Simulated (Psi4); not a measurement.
**COS: molecular dynamics (part 1 of 2)**

COS, SMILES O=C=S, computed with wB97X-D/cc-pVTZ, RKS (Psi4 1.11).

The geometry comes from this level: PBE0-D4/def2-TZVP.

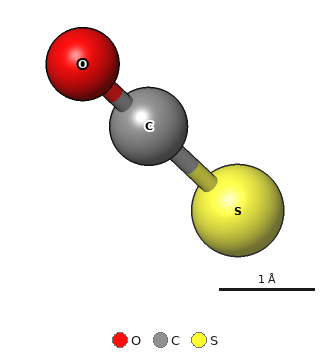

Fig. 1: The input geometry (ball-and-stick view, seen at an oblique angle).

Input file (cos_ase.py)
```python
import numpy as np
from ase.calculators.psi4 import Psi4
from ase import Atoms
from ase import units
from ase.md.velocitydistribution import MaxwellBoltzmannDistribution, Stationary
from ase.md.verlet import VelocityVerlet

atoms = Atoms(['O', 'C', 'S'], positions=[
    [0.921990, 0.684410, 0.582150],
    [0.096740, 0.071800, 0.061080],
    [-1.018720, -0.756210, -0.643230],
])
calc = Psi4(atoms=atoms, method='wb97x-d', basis='cc-pVTZ', memory='1600MB', num_threads=1, charge=0, multiplicity=1, label='cos', reference='rks')
atoms.calc = calc

MaxwellBoltzmannDistribution(atoms, temperature_K=300.0, rng=np.random.default_rng(583))
Stationary(atoms)
dyn = VelocityVerlet(atoms, 0.5 * units.fs)
def show():
    ep, ek = atoms.get_potential_energy(), atoms.get_kinetic_energy()
    print(f'step {dyn.nsteps:3d}  Epot {ep:14.6f}  Ekin {ek:9.6f}  Etot {ep + ek:14.6f} eV  T {atoms.get_temperature():7.1f} K')
dyn.attach(show)
dyn.run(40)
```

Machine: 1 thread of AMD EPYC (Zen 3), 24 GiB of memory available, shared host.

Run as:
```bash
python cos_ase.py
```

What the program printed
```
gradient() will perform analytic gradient computation.

   => Loading Basis Set <=

    Name: CC-PVTZ
    Role: ORBITAL
    Keyword: BASIS

   => WB97X-D: Empirical Dispersion <=

    Chai and Head-Gordon Dispersion Correction

        s6 =       1.000000

         ---------------------------------------------------------
                                   SCF
                              RKS Reference
                        1 Threads,   1525 MiB Core
         ---------------------------------------------------------

  ==> Geometry <==

    Molecular point group: c1
    Full point group: C1

    Geometry (in Angstrom), charge = 0, multiplicity = 1:

       Center              X                  Y                   Z               Mass
    ------------   -----------------  -----------------  -----------------  -----------------
         O            1.270975318614     0.909241992482     0.618456961832    15.994914619570
         C            0.352649669394     0.319489521370     0.228323312080    12.000000000000
         S           -0.768199770467    -0.574786731660    -0.395096269379    31.972071174400

  Running in c1 symmetry.

  Rotational constants: A =    308.18538  B =      0.20338  C =      0.20324 [cm^-1]
  Rotational constants: A = 9239165.26924  B =   6097.08276  C =   6093.06184 [MHz]
  Nuclear repulsion =   79.326485115933195

  Charge       = 0
  Multiplicity = 1
  Electrons    = 30
  Nalpha       = 15
  Nbeta        = 15

  ==> Algorithm <==

  SCF Algorithm Type is DF.
  DIIS enabled.
  MOM disabled.
  Fractional occupation disabled.
  Guess Type is SAD.
  Energy threshold   = 1.00e-08
  Density threshold  = 1.00e-08
  Integral threshold = 1.00e-12

  ==> Primary Basis <==

  Basis Set: CC-PVTZ
    Blend: CC-PVTZ
    Number of shells: 32
    Number of basis functions: 94
    Number of Cartesian functions: 109
    Spherical Harmonics?: true
    Max angular momentum: 3

  ==> DFT Potential <==

   => LibXC <=

    Version 7.1.2

   => Composite Functional: WB97X-D <=

    wB97X-D Hyb-GGA Exchange-Correlation Functional

    Deriv               =              1
    GGA                 =           TRUE
    Meta                =          FALSE

    Exchange Hybrid     =           TRUE
    MP2 Hybrid          =          FALSE

   => Exchange-Correlation Functionals <=

    1.0000   wB97X-D range-separated functional

   => Exact (HF) Exchange <=

    0.7780            HF,LR [omega = 0.2000]
    0.2220               HF

   => LibXC Density Thresholds  <==

    XC_HYB_GGA_XC_WB97X_D:  1.00E-14

   => Molecular Quadrature <=

    Radial Scheme          =       TREUTLER
    Pruning Scheme         =           NONE
    Nuclear Scheme         =       TREUTLER

    Blocking Scheme        =         OCTREE
    BS radius alpha        =              1
    Pruning alpha          =              1
    Radial Points          =             75
    Spherical Points       =            302
    Total Points           =          63973
    Total Blocks           =            549
    Max Points             =            255
    Max Functions          =             94
    Weights Tolerance      =       1.00E-15

   => Loading Basis Set <=

    Name: (CC-PVTZ AUX)
    Role: JKFIT
    Keyword: DF_BASIS_SCF

  ==> Integral Setup <==

  DFHelper Memory: AOs need 0.058 GiB; user supplied 0.961 GiB.
  SCF_SUBTYPE=INCORE selected. In-core MEM_DF algorithm will be used.
  Using in-core AOs.

  ==> MemDFJK: Density-Fitted J/K Matrices <==

    J tasked:                   Yes
    K tasked:                   Yes
    wK tasked:                  Yes
    Omega:                2.000E-01
    Memory [MiB]:               984
    Algorithm:                 Core
    Schwarz Cutoff:           1E-12
    Mask sparsity (%):       0.0000
    Fitting Condition:        1E-10

   => Auxiliary Basis Set <=

  Basis Set: (CC-PVTZ AUX)
    Blend: CC-PVTZ-JKFIT
    Number of shells: 87
    Number of basis functions: 279
    Number of Cartesian functions: 337
    Spherical Harmonics?: true
    Max angular momentum: 4

  Cached 100.0% of DFT collocation blocks in 0.156 [GiB].

  Minimum eigenvalue in the overlap matrix is 1.2533645561E-03.
  Reciprocal condition number of the overlap matrix is 2.7809528729E-04.
    Using symmetric orthogonalization.

  ==> Pre-Iterations <==

  SCF Guess: Superposition of Atomic Densities via on-the-fly atomic UHF (no occupation information).

   -------------------------
    Irrep   Nso     Nmo
   -------------------------
     A         94      94
   -------------------------
    Total      94      94
   -------------------------

  ==> Iterations <==

                           Total Energy        Delta E     RMS |[F,P]|

   @DF-RKS iter SAD:  -511.05766059715586   -5.11058e+02   0.00000e+00
   @DF-RKS iter   1:  -511.47403241341243   -4.16372e-01   5.18169e-03 ADIIS/DIIS
   @DF-RKS iter   2:  -511.37439090580119    9.96415e-02   7.64756e-03 ADIIS/DIIS
   @DF-RKS iter   3:  -511.55012956483517   -1.75739e-01   8.53971e-04 ADIIS/DIIS
   @DF-RKS iter   4:  -511.55277810874799   -2.64854e-03   1.59602e-04 ADIIS/DIIS
   @DF-RKS iter   5:  -511.55287331433226   -9.52056e-05   7.27692e-05 DIIS
   @DF-RKS iter   6:  -511.55289944061138   -2.61263e-05   2.51552e-05 DIIS
   @DF-RKS iter   7:  -511.55290311787917   -3.67727e-06   2.89973e-06 DIIS
   @DF-RKS iter   8:  -511.55290321739483   -9.95157e-08   6.03177e-07 DIIS
   @DF-RKS iter   9:  -511.55290322021079   -2.81597e-09   1.42886e-07 DIIS
   @DF-RKS iter  10:  -511.55290322032857   -1.17780e-10   3.90963e-08 DIIS
   @DF-RKS iter  11:  -511.55290322033619   -7.61702e-12   7.20327e-09 DIIS
  Energy and wave function converged.

  ==> Post-Iterations <==

   Electrons on quadrature grid:
      Ntotal   =   30.0000000338 ; deviation = 3.380e-08

    Orbital Energies [Eh]
    ---------------------

    Doubly Occupied:

       1A    -89.085725     2A    -19.340698     3A    -10.457915
       4A     -8.097530     5A     -6.047248     6A     -6.040393
       7A     -6.040369     8A     -1.247520     9A     -0.923926
      10A     -0.646591    11A     -0.571586    12A     -0.571585
      13A     -0.559465    14A     -0.384631    15A     -0.384402

    Virtual:

      16A      0.033062    17A      0.036898    18A      0.126874
      19A      0.202278    20A      0.307237    21A      0.342485
      22A      0.342727    23A      0.405683    24A      0.406047
      25A      0.407184    26A      0.409033    27A      0.426959
      28A      0.551144    29A      0.552771    30A      0.599670
      31A      0.703809    32A      0.722354    33A      0.734219
      34A      0.736681    35A      0.757106    36A      0.766557
      37A      1.067772    38A      1.178917    39A      1.186442
      40A      1.229021    41A      1.541547    42A      1.541625
      43A      1.566739    44A      1.601202    45A      1.601211
      46A      1.623481    47A      1.628524    48A      1.717860
      49A      1.717862    50A      1.854674    51A      1.855079
      52A      1.895547    53A      1.934449    54A      1.944786
      55A      1.970414    56A      1.971158    57A      1.980548
      58A      2.166780    59A      2.167952    60A      2.244243
      61A      2.481038    62A      2.497885    63A      2.591292
      64A      2.695364    65A      2.695372    66A      2.842112
      67A      2.956292    68A      2.956339    69A      3.052176
      70A      3.052549    71A      3.139074    72A      3.144102
      73A      3.579195    74A      3.692982    75A      3.694754
      76A      3.849565    77A      4.241885    78A      4.253395
      79A      4.731633    80A      5.180956    81A      5.180968
      82A      5.222038    83A      5.569448    84A      5.569456
      85A      6.331321    86A      6.331335    87A      6.439475
      88A      6.549463    89A      6.560075    90A      6.871413
      91A      6.874316    92A      7.076253    93A      8.005977
      94A     13.718212

    Final Occupation by Irrep:
              A
    DOCC [    15 ]
    NA   [    15 ]
    NB   [    15 ]

  @DF-RKS Final Energy:  -511.55290322033619

   => Energetics <=

    Nuclear Repulsion Energy =             79.3264851159331954
    One-Electron Energy =                -861.3762748075735090
    Two-Electron Energy =                 299.0228997919288076
    DFT Exchange-Correlation Energy =     -28.5259270613100462
    Empirical Dispersion Energy =          -0.0000862593146904
    VV10 Nonlocal Energy =                  0.0000000000000000
    Total Energy =                       -511.5529032203361908

Computation Completed

Properties will be evaluated at   0.000000,   0.000000,   0.000000 [a0]

Properties computed using the SCF density matrix

 Multipole Moments:

 ------------------------------------------------------------------------------------
     Multipole            Electronic (a.u.)      Nuclear  (a.u.)        Total (a.u.)
 ------------------------------------------------------------------------------------

 L = 1.  Multiply by 2.5417464519 to convert [e a0] to [Debye]
 Dipole X            :         -0.1796635           -0.0141649           -0.1938284
 Dipole Y            :         -0.1024198           -0.0107991           -0.1132189
 Dipole Z            :         -0.0653877           -0.0074545           -0.0728422
 Magnitude           :                                                    0.2359957

 ------------------------------------------------------------------------------------

	total time  =          3 seconds =       0.05 minutes

         ------------------------------------------------------------
                                   SCF GRAD
         ------------------------------------------------------------

  ==> Geometry <==

    Molecular point group: c1
    Full point group: C1

    Geometry (in Angstrom), charge = 0, multiplicity = 1:

       Center              X                  Y                   Z               Mass
    ------------   -----------------  -----------------  -----------------  -----------------
         O            1.270975318614     0.909241992482     0.618456961832    15.994914619570
         C            0.352649669394     0.319489521370     0.228323312080    12.000000000000
         S           -0.768199770467    -0.574786731660    -0.395096269379    31.972071174400

  Nuclear repulsion =   79.326485115933195

  ==> Basis Set <==

  Basis Set: CC-PVTZ
    Blend: CC-PVTZ
    Number of shells: 32
    Number of basis functions: 94
    Number of Cartesian functions: 109
    Spherical Harmonics?: true
    Max angular momentum: 3

  ==> DFJKGrad: Density-Fitted SCF Gradients <==

    Gradient:                    1
    J tasked:                  Yes
    K tasked:                  Yes
    wK tasked:                 Yes
    Omega:               2.000E-01
    Integrals threads:           1
    Memory [MiB]:             1144
    Schwarz Cutoff:          1E-12
    Fitting Condition:       1E-10

   => Auxiliary Basis Set <=

  Basis Set: (CC-PVTZ AUX)
    Blend: CC-PVTZ-JKFIT
    Number of shells: 87
    Number of basis functions: 279
    Number of Cartesian functions: 337
    Spherical Harmonics?: true
    Max angular momentum: 4

  ==> DFT Potential <==

   => LibXC <=

    Version 7.1.2

   => Composite Functional: WB97X-D <=

    wB97X-D Hyb-GGA Exchange-Correlation Functional

    Deriv               =              1
    GGA                 =           TRUE
    Meta                =          FALSE

    Exchange Hybrid     =           TRUE
    MP2 Hybrid          =          FALSE

   => Exchange-Correlation Functionals <=

    1.0000   wB97X-D range-separated functional

   => Exact (HF) Exchange <=

    0.7780            HF,LR [omega = 0.2000]
    0.2220               HF

   => LibXC Density Thresholds  <==

    XC_HYB_GGA_XC_WB97X_D:  1.00E-14

   => Molecular Quadrature <=

    Radial Scheme          =       TREUTLER
    Pruning Scheme         =           NONE
    Nuclear Scheme         =       TREUTLER

    Blocking Scheme        =         OCTREE
    BS radius alpha        =              1
    Pruning alpha          =              1
    Radial Points          =             75
    Spherical Points       =            302
    Total Points           =          63973
    Total Blocks           =            549
    Max Points             =            255
    Max Functions          =             94
    Weights Tolerance      =       1.00E-15

  -Total Gradient:
     Atom            X                  Y                   Z
    ------   -----------------  -----------------  -----------------
       1        0.019053466882     0.004331387225     0.001422776719
       2       -0.023179363499    -0.001165998357     0.001732365832
       3        0.004194788155    -0.003160752417    -0.003159303004

	total time  =          2 seconds =       0.03 minutes
```

Standard output
```
step   0  Epot  -13920.095154  Ekin  0.122634  Etot  -13919.972520 eV  T   316.2 K
step   1  Epot  -13920.094451  Ekin  0.121954  Etot  -13919.972498 eV  T   314.5 K
step   2  Epot  -13920.093317  Ekin  0.120843  Etot  -13919.972474 eV  T   311.6 K
step   3  Epot  -13920.091897  Ekin  0.119445  Etot  -13919.972452 eV  T   308.0 K
step   4  Epot  -13920.090344  Ekin  0.117912  Etot  -13919.972433 eV  T   304.1 K
step   5  Epot  -13920.088799  Ekin  0.116380  Etot  -13919.972419 eV  T   300.1 K
step   6  Epot  -13920.087365  Ekin  0.114955  Etot  -13919.972411 eV  T   296.4 K
step   7  Epot  -13920.086101  Ekin  0.113692  Etot  -13919.972409 eV  T   293.2 K
step   8  Epot  -13920.085007  Ekin  0.112593  Etot  -13919.972414 eV  T   290.4 K
step   9  Epot  -13920.084034  Ekin  0.111610  Etot  -13919.972425 eV  T   287.8 K
step  10  Epot  -13920.083090  Ekin  0.110650  Etot  -13919.972440 eV  T   285.3 K
step  11  Epot  -13920.082057  Ekin  0.109598  Etot  -13919.972458 eV  T   282.6 K
step  12  Epot  -13920.080811  Ekin  0.108333  Etot  -13919.972478 eV  T   279.4 K
step  13  Epot  -13920.079245  Ekin  0.106747  Etot  -13919.972498 eV  T   275.3 K
step  14  Epot  -13920.077288  Ekin  0.104772  Etot  -13919.972516 eV  T   270.2 K
step  15  Epot  -13920.074920  Ekin  0.102388  Etot  -13919.972532 eV  T   264.0 K
step  16  Epot  -13920.072179  Ekin  0.099634  Etot  -13919.972545 eV  T   256.9 K
step  17  Epot  -13920.069161  Ekin  0.096606  Etot  -13919.972555 eV  T   249.1 K
step  18  Epot  -13920.066009  Ekin  0.093448  Etot  -13919.972561 eV  T   241.0 K
step  19  Epot  -13920.062897  Ekin  0.090331  Etot  -13919.972566 eV  T   232.9 K
step  20  Epot  -13920.060002  Ekin  0.087434  Etot  -13919.972568 eV  T   225.5 K
step  21  Epot  -13920.057486  Ekin  0.084918  Etot  -13919.972568 eV  T   219.0 K
step  22  Epot  -13920.055469  Ekin  0.082902  Etot  -13919.972567 eV  T   213.8 K
step  23  Epot  -13920.054016  Ekin  0.081450  Etot  -13919.972565 eV  T   210.0 K
step  24  Epot  -13920.053127  Ekin  0.080565  Etot  -13919.972562 eV  T   207.8 K
step  25  Epot  -13920.052744  Ekin  0.080188  Etot  -13919.972556 eV  T   206.8 K
step  26  Epot  -13920.052762  Ekin  0.080215  Etot  -13919.972547 eV  T   206.9 K
step  27  Epot  -13920.053049  Ekin  0.080514  Etot  -13919.972535 eV  T   207.6 K
step  28  Epot  -13920.053471  Ekin  0.080952  Etot  -13919.972519 eV  T   208.8 K
step  29  Epot  -13920.053911  Ekin  0.081412  Etot  -13919.972499 eV  T   209.9 K
step  30  Epot  -13920.054288  Ekin  0.081814  Etot  -13919.972475 eV  T   211.0 K
step  31  Epot  -13920.054572  Ekin  0.082124  Etot  -13919.972448 eV  T   211.8 K
step  32  Epot  -13920.054779  Ekin  0.082360  Etot  -13919.972419 eV  T   212.4 K
step  33  Epot  -13920.054974  Ekin  0.082584  Etot  -13919.972390 eV  T   213.0 K
step  34  Epot  -13920.055251  Ekin  0.082889  Etot  -13919.972362 eV  T   213.8 K
step  35  Epot  -13920.055720  Ekin  0.083382  Etot  -13919.972337 eV  T   215.0 K
step  36  Epot  -13920.056486  Ekin  0.084169  Etot  -13919.972317 eV  T   217.1 K
```

Run time: the Psi4 run behind this (3 atoms in its input) needed 3.6 min on one thread of AMD EPYC 7B13 (Zen 3). The machine was shared with other jobs.
